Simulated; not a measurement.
## Barriers and T(E) in SiC/WS2/NbC

Is SiC/WS2/NbC a contact for electrons or for holes? The semiconductor is SiC zinc blende(111), undoped, with its far face capped by hydrogen, and the metal is NbC rock salt(111), with WS2 3R layers between them (two layers in the relaxed core). After relaxation the nearest pair at the metal is C–S at 2.94 Å, at a slant, too long for a bond. The common net has a side of 3.097 Å, which strains the semiconductor by +0.0 %, the layer between by -2.3 % and the metal by -2.7 %, against typed lattice constants near PBE's. The first steps treat the bulk crystals alone.

Main program and level: unnamed code; PBE+D3(BJ) DFT, plane waves, PAW files, in the first sound run; inputs show where later runs differ.

## (1) Set-up

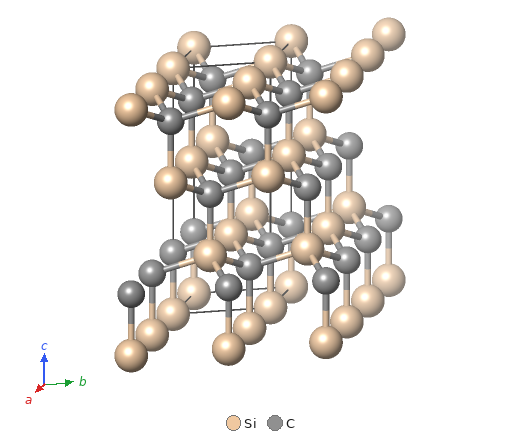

The starting structure, seen slightly off an axis (silicon light orange, carbon grey). 3×2×1 cells are drawn. Bonds to atoms that aren't drawn are left out. Some periodic images of atoms are drawn too.

Coordinates:

```cif
data_structure
_symmetry_space_group_name_H-M 'F-43m'
_symmetry_Int_Tables_number 216
_cell_length_a 4.3799
_cell_length_b 4.3799
_cell_length_c 4.3799
_cell_angle_alpha 90.000
_cell_angle_beta 90.000
_cell_angle_gamma 90.000
_cell_volume 84.02
loop_
_atom_site_label
_atom_site_type_symbol
_atom_site_symmetry_multiplicity
_atom_site_Wyckoff_symbol
_atom_site_fract_x
_atom_site_fract_y
_atom_site_fract_z
_atom_site_occupancy
Si1 Si 4 a 0.00000 0.00000 0.00000 1
C1 C 4 c 0.25000 0.25000 0.25000 1
```

## (2) Layer spacing of the electrode, electrode SiC zinc blende(111)

The electrode is held to the junction's net and relaxed along the normal; its spacing is used for the ideal lead layers.

Input file input.yaml:

```yaml
crystal:
  lattice:
    - [3.097, 0.0, 0.0]
    - [-1.5485, 2.6820806755, 0.0]
    - [0.0, 0.0, 7.5866014998]
  atoms:
    - { symbol: Si, position: [0.0, 0.0, 0.0] }
    - { symbol: C, position: [0.0, 0.0, 0.25] }
    - { symbol: Si, position: [0.3333333333, 0.6666666667, 0.3333333333] }
    - { symbol: C, position: [0.3333333333, 0.6666666667, 0.5833333333] }
    - { symbol: Si, position: [0.6666666667, 0.3333333333, 0.6666666667] }
    - { symbol: C, position: [0.6666666667, 0.3333333333, 0.9166666667] }
kpoints:
  mp_grid: { grid: [12, 12, 4] }
scf:
  occupations: { method: fermi_dirac, width: 0.1 }
  max_iter: 150
hamiltonian:
  xc: pbe
  dispersion: d3bj
relax:
  f_tol: 0.01
  max_steps: 40
  cell: { fix: [a, b, angles] }
```

Command:

```sh
$ dft run input.yaml --threads 4 --pin off --max-ram 16384MiB --backend cpu --events-out ev --progress --plain --runs-dir out
```

Numbers of over 12 decimals in the logs are rounded to 6 here.

What it wrote:

```text
Engine: dft, x86_64-unknown-linux-gnu
Pseudopotentials: kind: paw
Pseudopotential: Si, paw, valence charge 4, recommended cutoff 420 eV (normal), Si.paw
Pseudopotential: C, paw, valence charge 4, recommended cutoff 420 eV (normal), C.paw
Functional definition: PBE
  parameter kappa = 0.804
  parameter beta = 0.066725
  exchange = pbe_x(kappa = kappa, mu = beta*pi^2/3)
  correlation = pbe_c(beta = beta)
Crystal: 6 atoms, lattice volume = 63.017 Å³
Basis set: ecut = 420 eV, 1225 PW (Γ), exchange–correlation on 48×48×108 points (8 copies of the dense FFT grid, shifted against one another)
Bands: 18, of which v1, the nominal top of the filled ones, is band 12 counted from 1 (11 counted from 0)
Symmetry: 18 space group operations
Space group: R3m (ITA 160), of the structure as read, at distance tolerance 4.0e-5 Å
k-points: 69 of 576 (time reversal used)
Non-local potential: Si, projectors of the file, l = 0: 2, l = 1: 2, l = 2: 2
Non-local potential: C, projectors of the file, l = 0: 2, l = 1: 2, l = 2: 1
PAW form: soft (Blöchl's): semilocal exchange-correlation on the pseudo side does not see the compensation charge
PAW one-centre angular grid: Si, 110 points (default); XC on 64 Gauss nodes
PAW one-centre angular grid: C, 110 points (default); XC on 64 Gauss nodes
Initial density: superposition of atomic densities (neutral atoms: chi_scale 0, normalization atom), corrected by the library's trained network
Initial wavefunctions: pseudopotential atomic-orbital guess
Functional: x = pbe(κ = 0.804, μ = 0.219515), c = pbe(β = 0.066725)
SCF iter   1: F=—  HF=-2663.260620 eV  |F-HF|=—  |Δ(HF+E_count)|=         —  Δρ=2.38e-3  dr2=3.80e-3  ethr=1.77e-3  ⟨swp⟩=5.7  Hψ=7146  notcnv=0
preconditioner: auto → none  [insulator: Δε(μ)=1.348 eV  Ē_g=11.854 eV  σ=0.100 eV  W_gap=1.00  n_scr=4 (ndim 8)  ℏωp=22.9 eV  f_vac=0.000  D(μ)=0.00/eV (n_scr^D=0)  ε∞_Penn≈4.7]
SCF iter   2: F=—  HF=-2663.260552 eV  |F-HF|=—  |Δ(HF+E_count)|=   6.75e-5  Δρ=5.54e-4  dr2=5.85e-5  ethr=1.58e-5  ⟨swp⟩=2.3  Hψ=2588  notcnv=0
SCF iter   3: F=—  HF=-2663.260716 eV  |F-HF|=—  |Δ(HF+E_count)|=   1.64e-4  Δρ=2.58e-4  dr2=1.20e-5  ethr=2.44e-7  ⟨swp⟩=2.8  Hψ=1980  notcnv=0
iter 4 did not close the SCF: its close was put off for the readings that it lacked (scf_convergence_deferred on its scf_iter line)
SCF iter   4: F=-2663.260763 eV  HF=-2663.260762 eV  |F-HF|=1.88e-7  |Δ(HF+E_count)|=   4.61e-5  Δρ=1.36e-5  dr2=5.17e-8  ethr=5.01e-8  ⟨swp⟩=2.0  Hψ=1946  notcnv=0
iter 5 did not close the SCF: its close was put off for the readings that it lacked (scf_convergence_deferred on its scf_iter line)
SCF iter   5: F=-2663.260763 eV  HF=-2663.260763 eV  |F-HF|=7.41e-10  |Δ(HF+E_count)|=   2.12e-7  Δρ=1.49e-6  dr2=9.24e-10  ethr=2.16e-10  ⟨swp⟩=2.0  Hψ=1968  notcnv=0
SCF iter   6: F=-2663.260763 eV  HF=-2663.260763 eV  |F-HF|=2.82e-11  |Δ(HF+E_count)|=  8.76e-10  Δρ=2.40e-7  dr2=2.15e-11  ethr=3.85e-12  ⟨swp⟩=1.4  Hψ=3466  notcnv=0
SCF 1 converged in 6 iterations: F = -2663.260763 eV  dr2 = 2.15e-11
  greatest PAW one-centre occupation: 0.643 electrons in one spin orbital (limit 2), on the C atom at site 5 (counted from 0), in its partial waves of l = 0
relax step   1: F+E_penalty+E_count = -2663.26076253 eV  Δ(F+E_penalty+E_count) = +0.000e0 eV  max|allowed force component| = 5.993e-4 eV/Å  Δτ_max = 0.0000 Å  P = -4.555 GPa  Ω = 63.017 Å³  fix = [a, b, alpha, beta, gamma]  reactions: a -4.542, b -4.542 GPa  (6 SCF iters, dr2 threshold 1.00e-7 eV, accepted)
Crystal: 6 atoms, lattice volume = 62.565 Å³
Basis set: ecut = 420 eV, 1213 PW (Γ), exchange–correlation on 48×48×108 points (8 copies of the dense FFT grid, shifted against one another)
Initial density: handed on by an earlier stage of this run
Initial wavefunctions: those handed on with the density
iter 1 solved again at ethr=1.15e-5 eV; its pass at ethr=3.10e-3 eV (dr2=2.77e-3 eV) is discarded
SCF iter   1: F=—  HF=-2663.269685 eV  |F-HF|=—  |Δ(HF+E_count)|=         —  Δρ=2.01e-3  dr2=2.86e-3  ethr=1.15e-5  ⟨swp⟩=2.8  Hψ=7187  notcnv=0
preconditioner: auto → none  [insulator: Δε(μ)=1.332 eV  Ē_g=11.925 eV  σ=0.100 eV  W_gap=1.00  n_scr=4 (ndim 8)  ℏωp=23.0 eV  f_vac=0.000  D(μ)=0.00/eV (n_scr^D=0)  ε∞_Penn≈4.7]
SCF iter   2: F=—  HF=-2663.268825 eV  |F-HF|=—  |Δ(HF+E_count)|=   8.60e-4  Δρ=4.85e-4  dr2=1.13e-4  ethr=1.15e-5  ⟨swp⟩=2.1  Hψ=1886  notcnv=0
SCF iter   3: F=—  HF=-2663.268824 eV  |F-HF|=—  |Δ(HF+E_count)|=   1.59e-6  Δρ=1.54e-4  dr2=7.55e-6  ethr=4.73e-7  ⟨swp⟩=2.2  Hψ=2070  notcnv=0
iter 4 did not close the SCF: its close was put off for the readings that it lacked (scf_convergence_deferred on its scf_iter line)
SCF iter   4: F=-2663.268825 eV  HF=-2663.268825 eV  |F-HF|=1.08e-7  |Δ(HF+E_count)|=   1.43e-6  Δρ=2.11e-5  dr2=1.06e-7  ethr=3.15e-8  ⟨swp⟩=2.0  Hψ=2070  notcnv=0
iter 5 did not close the SCF: its close was put off for the readings that it lacked (scf_convergence_deferred on its scf_iter line)
SCF iter   5: F=-2663.268825 eV  HF=-2663.268825 eV  |F-HF|=1.18e-9  |Δ(HF+E_count)|=   1.19e-7  Δρ=1.90e-6  dr2=1.08e-9  ethr=4.43e-10  ⟨swp⟩=2.5  Hψ=2038  notcnv=0
SCF iter   6: F=-2663.268825 eV  HF=-2663.268825 eV  |F-HF|=1.32e-11  |Δ(HF+E_count)|=   1.38e-9  Δρ=1.92e-7  dr2=9.18e-12  ethr=4.48e-12  ⟨swp⟩=1.0  Hψ=3506  notcnv=0
SCF 2 converged in 6 iterations: F = -2663.268825 eV  dr2 = 9.18e-12
  greatest PAW one-centre occupation: 0.644 electrons in one spin orbital (limit 2), on the C atom at site 5 (counted from 0), in its partial waves of l = 0
relax step   2: F+E_penalty+E_count = -2663.26882530 eV  Δ(F+E_penalty+E_count) = -8.063e-3 eV  max|allowed force component| = 5.768e-2 eV/Å  Δτ_max = 0.0033 Å  P = -3.047 GPa  Ω = 62.565 Å³  energy of the carried Pulay correction = +8.085e-4 eV  fix = [a, b, alpha, beta, gamma]  reactions: a -4.094, b -4.094 GPa  (6 SCF iters, dr2 threshold 6.00e-7 eV, accepted)
Crystal: 6 atoms, lattice volume = 62.492 Å³
iter 1 solved again at ethr=3.71e-7 eV; its pass at ethr=3.10e-3 eV (dr2=8.91e-5 eV) is discarded
SCF iter   1: F=—  HF=-2663.269323 eV  |F-HF|=—  |Δ(HF+E_count)|=         —  Δρ=3.84e-4  dr2=9.75e-5  ethr=3.71e-7  ⟨swp⟩=2.8  Hψ=6920  notcnv=0
preconditioner: auto → none  [insulator: Δε(μ)=1.306 eV  Ē_g=11.926 eV  σ=0.100 eV  W_gap=1.00  n_scr=4 (ndim 8)  ℏωp=23.0 eV  f_vac=0.000  D(μ)=0.00/eV (n_scr^D=0)  ε∞_Penn≈4.7]
SCF iter   2: F=—  HF=-2663.269301 eV  |F-HF|=—  |Δ(HF+E_count)|=   2.19e-5  Δρ=9.94e-5  dr2=4.61e-6  ethr=3.71e-7  ⟨swp⟩=2.1  Hψ=1891  notcnv=0
iter 3 did not close the SCF: its close was put off for the readings that it lacked (scf_convergence_deferred on its scf_iter line)
SCF iter   3: F=-2663.269300 eV  HF=-2663.269300 eV  |F-HF|=9.92e-9  |Δ(HF+E_count)|=   1.41e-6  Δρ=2.48e-5  dr2=1.96e-7  ethr=1.92e-8  ⟨swp⟩=2.7  Hψ=2085  notcnv=0
iter 4 did not close the SCF: its close was put off for the readings that it lacked (scf_convergence_deferred on its scf_iter line)
SCF iter   4: F=-2663.269300 eV  HF=-2663.269300 eV  |F-HF|=3.39e-9  |Δ(HF+E_count)|=   3.66e-9  Δρ=4.71e-6  dr2=5.79e-9  ethr=8.15e-10  ⟨swp⟩=2.1  Hψ=2074  notcnv=0
iter 5 did not close the SCF: its close was put off for the readings that it lacked (scf_convergence_deferred on its scf_iter line)
SCF iter   5: F=-2663.269300 eV  HF=-2663.269300 eV  |F-HF|=1.11e-10  |Δ(HF+E_count)|=   3.74e-9  Δρ=5.50e-7  dr2=9.88e-11  ethr=2.41e-11  ⟨swp⟩=2.9  Hψ=2192  notcnv=0
SCF iter   6: F=-2663.269300 eV  HF=-2663.269300 eV  |F-HF|=2.27e-12  |Δ(HF+E_count)|=  1.28e-10  Δρ=8.88e-8  dr2=2.14e-12  ethr=1.00e-12  ⟨swp⟩=1.0  Hψ=3585  notcnv=0
SCF 3 converged in 6 iterations: F = -2663.269300 eV  dr2 = 2.14e-12
relax step   3: F+E_penalty+E_count = -2663.26929957 eV  Δ(F+E_penalty+E_count) = -4.743e-4 eV  max|allowed force component| = 3.655e-2 eV/Å  Δτ_max = 0.0003 Å  P = -2.797 GPa  Ω = 62.492 Å³  energy of the carried Pulay correction = +9.389e-4 eV  fix = [a, b, alpha, beta, gamma]  reactions: a -4.074, b -4.074 GPa  (6 SCF iters, dr2 threshold 6.00e-7 eV, accepted)
[...]
relax step   4: F+E_penalty+E_count = -2663.26942675 eV  Δ(F+E_penalty+E_count) = -1.272e-4 eV  max|allowed force component| = 3.364e-5 eV/Å  Δτ_max = 0.0009 Å  P = -2.755 GPa  Ω = 62.481 Å³  energy of the carried Pulay correction = +9.581e-4 eV  fix = [a, b, alpha, beta, gamma]  reactions: a -4.132, b -4.132 GPa  (6 SCF iters, dr2 threshold 1.46e-7 eV, accepted)
Initial wavefunctions: pseudopotential atomic-orbital guess (no wavefunctions were taken with the density)
iter 1 solved again at ethr=7.85e-8 eV; its pass at ethr=3.10e-3 eV (dr2=1.88e-5 eV) is discarded
SCF iter   1: F=—  HF=-2663.268558 eV  |F-HF|=—  |Δ(HF+E_count)|=         —  Δρ=4.28e-5  dr2=1.56e-7  ethr=7.85e-8  ⟨swp⟩=3.0  Hψ=10467  notcnv=0
preconditioner: auto → none  [insulator: Δε(μ)=1.310 eV  Ē_g=11.926 eV  σ=0.100 eV  W_gap=1.00  n_scr=4 (ndim 8)  ℏωp=23.0 eV  f_vac=0.000  D(μ)=0.00/eV (n_scr^D=0)  ε∞_Penn≈4.7]
SCF iter   2: F=—  HF=-2663.268567 eV  |F-HF|=—  |Δ(HF+E_count)|=   8.76e-6  Δρ=2.16e-5  dr2=3.44e-8  ethr=6.49e-10  ⟨swp⟩=2.0  Hψ=2062  notcnv=0
SCF iter   3: F=—  HF=-2663.268567 eV  |F-HF|=—  |Δ(HF+E_count)|=   1.42e-7  Δρ=3.02e-6  dr2=1.10e-9  ethr=1.43e-10  ⟨swp⟩=2.0  Hψ=2041  notcnv=0
SCF iter   4: F=—  HF=-2663.268567 eV  |F-HF|=—  |Δ(HF+E_count)|=   2.62e-9  Δρ=5.22e-7  dr2=6.34e-11  ethr=4.59e-12  ⟨swp⟩=2.2  Hψ=1993  notcnv=0
iter 5 did not close the SCF: its close was put off for the readings that it lacked (scf_convergence_deferred on its scf_iter line)
SCF iter   5: F=-2663.268567 eV  HF=-2663.268567 eV  |F-HF|=4.55e-13  |Δ(HF+E_count)|=  3.59e-11  Δρ=9.52e-8  dr2=2.09e-12  ethr=1.00e-12  ⟨swp⟩=1.0  Hψ=1242  notcnv=0
SCF iter   6: F=-2663.268567 eV  HF=-2663.268567 eV  |F-HF|=9.09e-13  |Δ(HF+E_count)|=  2.73e-12  Δρ=1.43e-8  dr2=3.92e-14  ethr=1.00e-12  ⟨swp⟩=2.3  Hψ=3641  notcnv=0
SCF 5 converged in 6 iterations: F = -2663.268567 eV  dr2 = 3.92e-14
relax step   5: F+E_penalty+E_count = -2663.26856672 eV  Δ(F+E_penalty+E_count) = +8.600e-4 eV  max|allowed force component| = 2.372e-5 eV/Å  Δτ_max = 0.0000 Å  P = -2.779 GPa  Ω = 62.481 Å³  fix = [a, b, alpha, beta, gamma]  reactions: a -4.147, b -4.147 GPa  stress off target by 4.38e-2 GPa on what of the cell is left free  SCF on the basis re-selected at this cell (its energy is not comparable with the rows above)  (6 SCF iters)
basis re-selected at this cell: Δ(F+E_penalty+E_count) = +8.600e-4 eV, ΔP = -0.024 GPa vs the last step (what re-selecting the basis moved, of the pressure what is left beyond the Pulay correction that the steps carried, after the strain that the cell walked since its last selection, with what the two solves' SCF thresholds leave and, on support functions, any second-order correction that the steps lacked; it is no m [...]
SCF converged after 6 iterations
Free energy (F): -2663.268567 eV
Harris-Foulkes:  -2663.268567 eV  (|F-HF|=9.09e-13)
Internal energy: -2663.268509 eV  (E = F + TS)
E sigma→0 (E₀):  -2663.268538 eV
Entropy (-TS):   -0.000058 eV (-0.010 meV/atom)
Fermi energy:    10.176135 eV
--- Per-component energies (eV) ---
  E_band       = 84.528992
  E_kinetic    = 406.109928
  E_local      = -314.411679  (includes V_loc(G=0)·N_el)
  E_nonlocal   = 155.304386
  E_hartree    = 96.363201
  E_xc         = -316.159897
  E_vxc        = -327.654188  (∫ρ·V_xc dr)
  E_paw        = -1836.181370  (= ΣΔE_a)
  E_vpaw       = -27.545893  (= ΣTr[D̂ρ^β])
  E_aug_tail   = 0.000035  (compensation charges beyond the density's cutoff)
  E_ewald      = -852.497801
  E_disp       = -1.795312  (pairwise vdW)
  E_smearing   = -0.000058  (= −TS)
  E_closure    = 0.000000  (closes the sum)
  Σ components = -2663.268567   (vs F -2663.268567, Δ=0.00e0)
--- Forces (eV/Å), atoms counted from 1 ---
  atom   1  Si    -0.00000000     0.00000000     0.00002386
  atom   2  C      0.00000000    -0.00000000    -0.00002359
  atom   3  Si    -0.00000000     0.00000000     0.00002386
  atom   4  C      0.00000000    -0.00000000    -0.00002359
  atom   5  Si     0.00000000     0.00000000     0.00002386
  atom   6  C      0.00000000    -0.00000000    -0.00002359
  max |Σ_I F_I| component: 8.15e-7 eV/Å
--- Stress (GPa, compression-positive) ---
       -4.146619      -0.000000      -0.000000
        0.000000      -4.146619       0.000000
       -0.000000       0.000000      -0.043770
  P = ⅓ Tr σ = -2.7790 GPa (-27.790 kbar)
--- Relaxed structure (4 steps of the walk, 4 accepted, 1 SCFs on fresh bases) ---
  F+E_penalty+E_count = -2663.26856672 eV   max|allowed force component| = 2.372e-5 eV/Å   (the final SCF, on the basis selected at the relaxed cell)
  cell:  # Å, volume = 62.4813 Å³
    - [3.097000, 0, 0]
    - [-1.548500, 2.682081, 0]
    - [0, 0, 7.522069]
  atoms:
    - { symbol: Si, position: [-1.025446315138081e-19, 0, -0.000279886] }
    - { symbol: C, position: [1.0254463151380812e-19, 0, 0.250280] }
    - { symbol: Si, position: [0.333333, 0.666667, 0.333053] }
    - { symbol: C, position: [0.333333, 0.666667, 0.583613] }
    - { symbol: Si, position: [0.666667, 0.333333, 0.666387] }
    - { symbol: C, position: [0.666667, 0.333333, 0.916947] }
```

Elapsed: 7.2 s, on 4 threads of Intel Xeon Platinum 8488C (Sapphire Rapids), shared host; peak memory 0.5 GiB; 23 s of CPU time.

Step by step:

```tsv
step	energy less that of the first step (eV)	largest force component (eV/Å)	pressure (GPa)	volume (Å³)
1	0.0000	0.0006	-4.55	63.02
2	-0.0081	0.0577	-3.05	62.56
3	-0.0085	0.0365	-2.80	62.49
4	-0.0087	0.0000	-2.76	62.48
5*	-0.0078	0.0000	-2.78	62.48
```

Relaxation steps marked * repeat the geometry before them on a plane-wave basis chosen anew for their cell, so energy and pressure can jump there.

The run keeps the 18 symmetry operations that it works with, so distortions that break them were not tested.

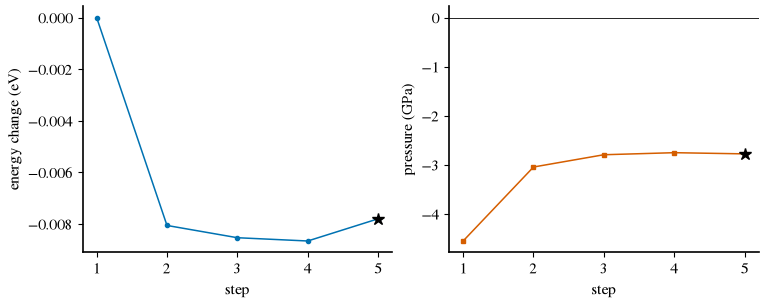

Energy and pressure along the relaxation. Stars mark steps on a basis chosen anew.

```tsv
cell as run	before	after	change
a (Å)	3.097	3.097	-0.0 %
b (Å)	3.097	3.097	-0.0 %
c (Å)	7.587	7.522	-0.9 %
volume (Å³/atom)	10.50	10.41	-0.9 %
```

Final coordinates:

```xyz
6
Lattice="3.0970 0.0000 0.0000 -1.5485 2.6821 0.0000 0.0000 0.0000 7.5221" Properties=species:S:1:pos:R:3 pbc="T T T"
Si    0.0000    0.0000   -0.0021
C     0.0000    0.0000    1.8826
Si    0.0000    1.7881    2.5053
C     0.0000    1.7881    4.3900
Si    1.5485    0.8940    5.0126
C     1.5485    0.8940    6.8973
```

This step gave:

```yaml
free_energy: -2663.2686 eV
fermi_energy: 10.18 eV
pressure: -2.779 GPa
```

The relaxation ends with a largest force component of 2.4e-5 eV/Å.

[end of part 1 of 5]

[Logs are printed without paths, hosts, clocks, repeated set-up lines and the standing remarks that a program may print on its own settings, such as how far it seeks lower states.]

[Hosts, paths, dates, database ids (printed as entryN), source tags and the programs' standing remarks are cut or masked in the printed files.]
